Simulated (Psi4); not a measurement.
GaCl₂O: property calculation

System: GaCl₂O, multiplicity 2.
Method: wB97X-D/aug-cc-pVDZ, UKS (Psi4 1.11).

The geometry comes from this level: PBE0-D4/def2-TZVP.

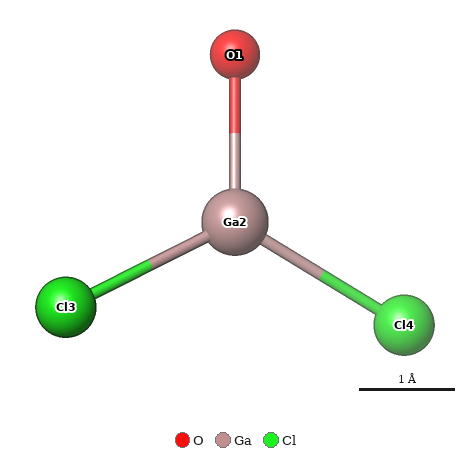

The input geometry (ball-and-stick view, seen at a tilt; atoms are numbered from 1 in the order of the input). Sticks mark near contacts.

Input file (cl2gao.inp)
```
memory 1600 mb

molecule {
  0 2
  O      0.746300     1.055700     1.312100
  Ga     0.035800     0.016900     0.034200
  Cl     0.760400    -1.952900    -0.180900
  Cl    -1.486800     0.819800    -1.185700
  symmetry c1
}

set globals {
  basis aug-cc-pVDZ
  reference uks
  puream true
  scf_type pk
  dft_radial_points 99
  dft_spherical_points 590
  maxiter 100
}

e_tot, wfn = energy("wb97x-d", return_wfn=True)
oeprop(wfn, "DIPOLE", "QUADRUPOLE", "MULLIKEN_CHARGES", "LOWDIN_CHARGES", title="WB97X-D")
print_variables()
```

Launch command:
```bash
psi4 cl2gao.inp cl2gao.out -n 1
```

What the program printed
```
Psi4 1.11 release

   => Loading Basis Set <=

    Name: AUG-CC-PVDZ
    Role: ORBITAL
    Keyword: BASIS

   => WB97X-D: Empirical Dispersion <=

    Chai and Head-Gordon Dispersion Correction

        s6 =       1.000000

         ---------------------------------------------------------
                                   SCF
                              UKS Reference
                        1 Threads,   1525 MiB Core
         ---------------------------------------------------------

  ==> Geometry <==

    Molecular point group: c1
    Full point group: C1

    Geometry (in Angstrom), charge = 0, multiplicity = 2:

       Center              X                  Y                   Z               Mass
    ------------   -----------------  -----------------  -----------------  -----------------
         O            0.817312285685     1.195005082493     1.469949264797    15.994914619570
         GA           0.106812285685     0.156205082493     0.192049264797    68.925573500000
         CL           0.831412285685    -1.813594917507    -0.023050735203    34.968852682000
         CL          -1.415787714315     0.959105082493    -1.027850735203    34.968852682000

  Running in c1 symmetry.

  Rotational constants: A =      0.15167  B =      0.07013  C =      0.04796 [cm^-1]
  Rotational constants: A =   4547.06061  B =   2102.54530  C =   1437.73948 [MHz]
  Nuclear repulsion =  421.632953600936958

  Charge       = 0
  Multiplicity = 2
  Electrons    = 73
  Nalpha       = 37
  Nbeta        = 36

  ==> Algorithm <==

  SCF Algorithm Type is PK.
  DIIS enabled.
  MOM disabled.
  Fractional occupation disabled.
  Guess Type is SAD.
  Energy threshold   = 1.00e-06
  Density threshold  = 1.00e-06
  Integral threshold = 1.00e-12

  ==> Primary Basis <==

  Basis Set: AUG-CC-PVDZ
    Blend: AUG-CC-PVDZ
    Number of shells: 45
    Number of basis functions: 113
    Number of Cartesian functions: 122
    Spherical Harmonics?: true
    Max angular momentum: 2

  ==> DFT Potential <==

   => LibXC <=

    Version 7.1.2

   => Composite Functional: WB97X-D <=

    wB97X-D Hyb-GGA Exchange-Correlation Functional

    Deriv               =              1
    GGA                 =           TRUE
    Meta                =          FALSE

    Exchange Hybrid     =           TRUE
    MP2 Hybrid          =          FALSE

   => Exchange-Correlation Functionals <=

    1.0000   wB97X-D range-separated functional

   => Exact (HF) Exchange <=

    0.7780            HF,LR [omega = 0.2000]
    0.2220               HF

   => LibXC Density Thresholds  <==

    XC_HYB_GGA_XC_WB97X_D:  1.00E-14

   => Molecular Quadrature <=

    Radial Scheme          =       TREUTLER
    Pruning Scheme         =           NONE
    Nuclear Scheme         =       TREUTLER

    Blocking Scheme        =         OCTREE
    BS radius alpha        =              1
    Pruning alpha          =              1
    Radial Points          =             99
    Spherical Points       =            590
    Total Points           =         228187
    Total Blocks           =           1831
    Max Points             =            256
    Max Functions          =            113
    Weights Tolerance      =       1.00E-15

  ==> Integral Setup <==

  Using in-core PK algorithm.
   Calculation information:
      Number of atoms:                   4
      Number of AO shells:              45
      Number of primitives:            224
      Number of atomic orbitals:       122
      Number of basis functions:       113

      Integral cutoff                 1.00e-12
      Number of threads:                 1

  Performing in-core PK
  Using 62239383 doubles for integral storage.
  We computed 521772 shell quartets total.
  Whereas there are 536130 unique shell quartets.

  Computing range-separated integrals for PK
  We computed 521772 wK shell quartets total.
  Whereas there are 536130 wK unique shell quartets.

  ==> DiskJK: Disk-Based J/K Matrices <==

    J tasked:                  Yes
    K tasked:                  Yes
    wK tasked:                 Yes
    Omega:               2.000E-01
    Memory [MiB]:             1029
    Schwarz Cutoff:          1E-12

  Cached 16.7% of DFT collocation blocks in 0.105 [GiB].

  Minimum eigenvalue in the overlap matrix is 1.1463366700E-03.
  Reciprocal condition number of the overlap matrix is 1.9999698527E-04.
    Using symmetric orthogonalization.

  ==> Pre-Iterations <==

  SCF Guess: Superposition of Atomic Densities via on-the-fly atomic UHF (no occupation information).

   -------------------------
    Irrep   Nso     Nmo
   -------------------------
     A        113     113
   -------------------------
    Total     113     113
   -------------------------

  ==> Iterations <==

                        Total Energy        Delta E     RMS |[F,P]|

   @UKS iter SAD: -2916.42681666790031   -2.91643e+03   0.00000e+00
   @UKS iter   1: -2919.48711203136600   -3.06030e+00   1.18289e-02 ADIIS/DIIS
   @UKS iter   2: -2918.46249939704239    1.02461e+00   1.84346e-02 ADIIS/DIIS
   @UKS iter   3: -2920.25322946556071   -1.79073e+00   6.12553e-03 ADIIS/DIIS
   @UKS iter   4: -2920.43301110973425   -1.79782e-01   4.00611e-03 ADIIS/DIIS
   @UKS iter   5: -2920.52983058609561   -9.68195e-02   1.16256e-03 ADIIS/DIIS
   @UKS iter   6: -2920.54802790093845   -1.81973e-02   2.29762e-04 ADIIS/DIIS
   @UKS iter   7: -2920.55002123804979   -1.99334e-03   2.17701e-04 ADIIS/DIIS
   @UKS iter   8: -2920.55050927964885   -4.88042e-04   3.37164e-05 DIIS
   @UKS iter   9: -2920.55057360172077   -6.43221e-05   9.19614e-06 DIIS
   @UKS iter  10: -2920.55057661774526   -3.01602e-06   5.49418e-06 DIIS
   @UKS iter  11: -2920.55057700028738   -3.82542e-07   1.31538e-06 DIIS
   @UKS iter  12: -2920.55057705305535   -5.27680e-08   4.99248e-07 DIIS
  Energy and wave function converged.

  ==> Post-Iterations <==

   Electrons on quadrature grid:
      Nalpha   =   36.9999996292 ; deviation = -3.708e-07
      Nbeta    =   35.9999996549 ; deviation = -3.451e-07
      Ntotal   =   72.9999992841 ; deviation = -7.159e-07

   @Spin Contamination Metric:   4.785279041E-03
   @S^2 Expected:                7.500000000E-01
   @S^2 Observed:                7.547852790E-01
   @S   Expected:                5.000000000E-01
   @S   Observed:                5.000000000E-01

    Orbital Energies [Eh]
    ---------------------

    Alpha Occupied:

       1A   -372.934816     2A   -101.738440     3A   -101.738428
       4A    -46.205508     5A    -40.938334     6A    -40.935260
       7A    -40.934499     8A    -19.358377     9A     -9.610496
      10A     -9.610468    11A     -7.355462    12A     -7.355449
      13A     -7.349378    14A     -7.349365    15A     -7.348758
      16A     -7.348745    17A     -5.720015    18A     -3.999213
      19A     -3.993874    20A     -3.991616    21A     -1.121453
      22A     -1.043059    23A     -1.040231    24A     -1.032779
      25A     -1.030974    26A     -1.010808    27A     -0.937509
      28A     -0.926166    29A     -0.583134    30A     -0.532680
      31A     -0.495244    32A     -0.477197    33A     -0.470319
      34A     -0.441236    35A     -0.437045    36A     -0.434284
      37A     -0.428415

    Alpha Virtual:

      38A     -0.015695    39A      0.012050    40A      0.041814
      41A      0.042165    42A      0.044954    43A      0.060602
      44A      0.112463    45A      0.118113    46A      0.131833
      47A      0.143070    48A      0.145216    49A      0.154588
      50A      0.155485    51A      0.165820    52A      0.166988
      53A      0.168884    54A      0.189757    55A      0.206961
      56A      0.232057    57A      0.239942    58A      0.248800
      59A      0.256082    60A      0.283109    61A      0.317567
      62A      0.340053    63A      0.348842    64A      0.354724
      65A      0.380447    66A      0.410043    67A      0.414519
      68A      0.426414    69A      0.433590    70A      0.436144
      71A      0.450130    72A      0.453107    73A      0.477383
      74A      0.532061    75A      0.596268    76A      0.627707
      77A      0.631247    78A      0.631836    79A      0.641857
      80A      0.780575    81A      0.780879    82A      0.804184
      83A      0.823835    84A      0.834793    85A      0.903160
      86A      0.961182    87A      0.974693    88A      0.990555
      89A      1.046180    90A      1.050760    91A      1.061246
      92A      1.098872    93A      1.228355    94A      1.229324
      95A      1.237457    96A      1.245820    97A      1.260552
      98A      1.270169    99A      1.288371   100A      1.295447
     101A      1.299025   102A      1.316160   103A      1.330544
     104A      1.396444   105A      1.452089   106A      1.478727
     107A      1.632436   108A      2.224911   109A      3.240976
     110A      3.262323   111A      3.350302   112A      3.365119
     113A      3.395664

    Beta Occupied:

       1A   -372.934907     2A   -101.738365     3A   -101.738354
       4A    -46.205369     5A    -40.938365     6A    -40.935099
       7A    -40.934348     8A    -19.336254     9A     -9.610413
      10A     -9.610385    11A     -7.355274    12A     -7.355261
      13A     -7.349344    14A     -7.349332    15A     -7.348608
      16A     -7.348595    17A     -5.719839    18A     -3.999268
      19A     -3.993445    20A     -3.991321    21A     -1.070120
      22A     -1.043010    23A     -1.038682    24A     -1.032740
      25A     -1.031075    26A     -0.983111    27A     -0.935074
      28A     -0.925405    29A     -0.576663    30A     -0.490548
      31A     -0.477970    32A     -0.459906    33A     -0.434242
      34A     -0.429772    35A     -0.428671    36A     -0.421317

    Beta Virtual:

      37A     -0.114863    38A     -0.011282    39A      0.013841
      40A      0.041991    41A      0.043147    42A      0.044359
      43A      0.061496    44A      0.113305    45A      0.118565
      46A      0.133198    47A      0.143533    48A      0.145184
      49A      0.154703    50A      0.166144    51A      0.167648
      52A      0.168257    53A      0.171516    54A      0.189734
      55A      0.207273    56A      0.233032    57A      0.242536
      58A      0.252135    59A      0.256855    60A      0.283258
      61A      0.323017    62A      0.340432    63A      0.349783
      64A      0.355538    65A      0.380388    66A      0.409894
      67A      0.414613    68A      0.427274    69A      0.434386
      70A      0.436196    71A      0.450556    72A      0.456113
      73A      0.478610    74A      0.535816    75A      0.596659
      76A      0.628444    77A      0.633074    78A      0.636018
      79A      0.643154    80A      0.784566    81A      0.785895
      82A      0.807771    83A      0.823872    84A      0.837857
      85A      0.915115    86A      0.962585    87A      0.989301
      88A      0.992239    89A      1.049211    90A      1.052264
      91A      1.072400    92A      1.138451    93A      1.228429
      94A      1.235836    95A      1.238161    96A      1.257522
      97A      1.260754    98A      1.279048    99A      1.289123
     100A      1.295793   101A      1.299501   102A      1.317776
     103A      1.331201   104A      1.404463   105A      1.483191
     106A      1.488118   107A      1.647406   108A      2.255946
     109A      3.318179   110A      3.347791   111A      3.368632
     112A      3.433895   113A      3.440541

    Final Occupation by Irrep:
              A
    DOCC [    36 ]
    SOCC [     1 ]
    NA   [    37 ]
    NB   [    36 ]

  @UKS Final Energy: -2920.55057705305535

   => Energetics <=

    Nuclear Repulsion Energy =            421.6329536009369576
    One-Electron Energy =               -4897.3277224033008679
    Two-Electron Energy =                1658.6884821910596202
    DFT Exchange-Correlation Energy =    -103.5434868669565134
    Empirical Dispersion Energy =          -0.0008035747945287
    VV10 Nonlocal Energy =                  0.0000000000000000
    Total Energy =                      -2920.5505770530548943

  UHF NO Occupations:
  HONO-2 :   35  A 1.9991819
  HONO-1 :   36  A 1.9990657
  HONO-0 :   37  A 1.0000000
  LUNO+0 :   38  A 0.0009343
  LUNO+1 :   39  A 0.0008181
  LUNO+2 :   40  A 0.0005284
  LUNO+3 :   41  A 0.0001097

Computation Completed

Properties will be evaluated at   0.000000,   0.000000,   0.000000 [a0]

Properties computed using the SCF density matrix

 Multipole Moments:

 ------------------------------------------------------------------------------------
     Multipole            Electronic (a.u.)      Nuclear  (a.u.)        Total (a.u.)
 ------------------------------------------------------------------------------------

 L = 1.  Multiply by 2.5417464519 to convert [e a0] to [Debye]
 Dipole X            :          0.0765367           -0.1600657           -0.0835291
 Dipole Y            :          0.1123442           -0.2341918           -0.1218476
 Dipole Z            :          0.1373568           -0.2876233           -0.1502664
 Magnitude           :                                                    0.2107225

 ------------------------------------------------------------------------------------

	total time  =         44 seconds =       0.73 minutes

Properties will be evaluated at   0.000000,   0.000000,   0.000000 [a0]

Properties computed using the WB97X-D density matrix

 Multipole Moments:

 ------------------------------------------------------------------------------------
     Multipole            Electronic (a.u.)      Nuclear  (a.u.)        Total (a.u.)
 ------------------------------------------------------------------------------------

 L = 1.  Multiply by 2.5417464519 to convert [e a0] to [Debye]
 Dipole X            :          0.0765367           -0.1600657           -0.0835291
 Dipole Y            :          0.1123442           -0.2341918           -0.1218476
 Dipole Z            :          0.1373568           -0.2876233           -0.1502664
 Magnitude           :                                                    0.2107225

 L = 2.  Multiply by 1.3450342976 to convert [e a0^2] to [Debye ang]
 Quadrupole XX       :       -218.7758776          183.9976543          -34.7782233
 Quadrupole XY       :        144.4115855         -144.2235987            0.1879868
 Quadrupole XZ       :       -125.8401075          123.7734099           -2.0666976
 Quadrupole YY       :       -335.3850324          299.0190156          -36.3660169
 Quadrupole YZ       :          2.1927236           -3.8048300           -1.6121063
 Quadrupole ZZ       :       -165.7423136          129.9814791          -35.7608346
 Traceless XX        :         21.1918636          -20.3350620            0.8568016
 Traceless YY        :        -95.4172912           94.6862993           -0.7309919
 Traceless ZZ        :         74.2254276          -74.3512372           -0.1258097

 ------------------------------------------------------------------------------------
  Mulliken Charges: (a.u.)
   Center  Symbol    Alpha    Beta     Spin     Total
       1     O     4.75079  3.73676  1.01403 -0.48755
       2    GA    14.97022 15.00217 -0.03195  1.02761
       3    CL     8.63951  8.63055  0.00896 -0.27007
       4    CL     8.63948  8.63052  0.00895 -0.27000

   Total alpha = 37.00000, Total beta = 36.00000, Total charge =  0.00000

  Lowdin Charges: (a.u.)
   Center  Symbol    Alpha    Beta     Spin     Total
       1     O     4.64541  3.66688  0.97853 -0.31229
       2    GA    15.38322 15.37839  0.00484  0.23839
       3    CL     8.48570  8.47738  0.00832  0.03693
       4    CL     8.48567  8.47736  0.00831  0.03697

  Total alpha = 37.00000, Total beta = 36.00000, Total charge =  0.00000

  Variable Map:
  ----------------------------------------------------------------------------
  "CURRENT ENERGY"                       =>   -2920.550577053055
  "CURRENT REFERENCE ENERGY"             =>   -2920.550577053055
  "DD SOLVATION ENERGY"                  =>       0.000000000000
  "DFT FUNCTIONAL TOTAL ENERGY"          =>   -2920.549773478260
  "DFT TOTAL ENERGY"                     =>   -2920.550577053055
  "DFT VV10 ENERGY"                      =>       0.000000000000
  "DFT XC ENERGY"                        =>    -103.543486866957
  "DISPERSION CORRECTION ENERGY"         =>      -0.000803574795
  "GRID ELECTRONS ALPHA"                 =>      36.999999629231
  "GRID ELECTRONS BETA"                  =>      35.999999654865
  "GRID ELECTRONS TOTAL"                 =>      72.999999284096
  "NUCLEAR REPULSION ENERGY"             =>     421.632953600937
  "ONE-ELECTRON ENERGY"                  =>   -4897.327722403301
  "PCM POLARIZATION ENERGY"              =>       0.000000000000
  "PE ENERGY"                            =>       0.000000000000
  "SCF ITERATION ENERGY"                 =>   -2920.550577053055
  "SCF ITERATIONS"                       =>      12.000000000000
  "SCF TOTAL ENERGY"                     =>   -2920.550577053055
  "TWO-ELECTRON ENERGY"                  =>    1658.688482191060
  "WB97X-D DISPERSION CORRECTION ENERGY" =>      -0.000803574795
  "XC GRID RADIAL POINTS"                =>      99.000000000000
  "XC GRID SPHERICAL POINTS"             =>     590.000000000000
  "XC GRID TOTAL POINTS"                 =>  228187.000000000000

  Array Variable Map:
  ----------------------------------------------------------------------------
  "CURRENT DIPOLE"                       =>      -0.083529084053 ... -0.150266431642 1 by 3
  "SCF DIPOLE"                           =>      -0.083529084053 ... -0.150266431642 1 by 3
  "SCF TOTAL ENERGIES"                   =>   -2916.426816667900 ... -2920.550577053055 1 by 13
  "WB97X-D DIPOLE"                       =>      -0.083529084053 ... -0.150266431642 1 by 3
  "WB97X-D QUADRUPOLE"                   =>     -34.778223289994 ... -35.760834587742 1 by 6

    Psi4 run time: 0:00:45.25
```

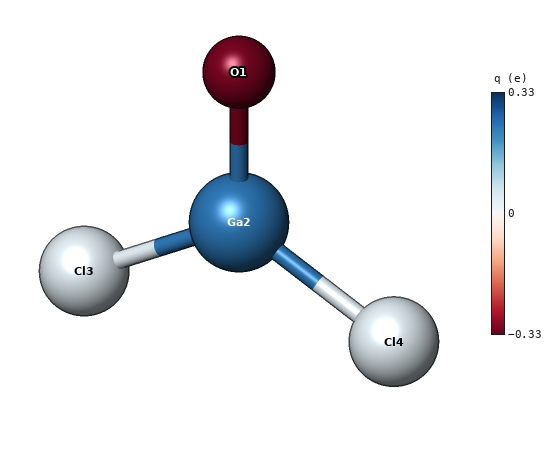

Löwdin charges, as the colour of each atom (ball-and-stick view, seen at an oblique angle; atoms are numbered from 1 in the order of the input). By element: O −0.31, Ga +0.24 and Cl +0.04 e.

Key numbers

| quantity | value |
| --- | --- |
| outcome | converged |
| total energy | −2920.550577 hartree |
| dispersion energy | −0.000804 hartree |
| basis functions | 113 |
| ⟨S²⟩ | 0.755 |
| dipole moment | 0.54 D |
| hardware | 1 thread of AMD EPYC (Zen 5), 16 GiB of memory available, shared host |
| wall time | 46 s |
| peak memory | 0.98 GiB |
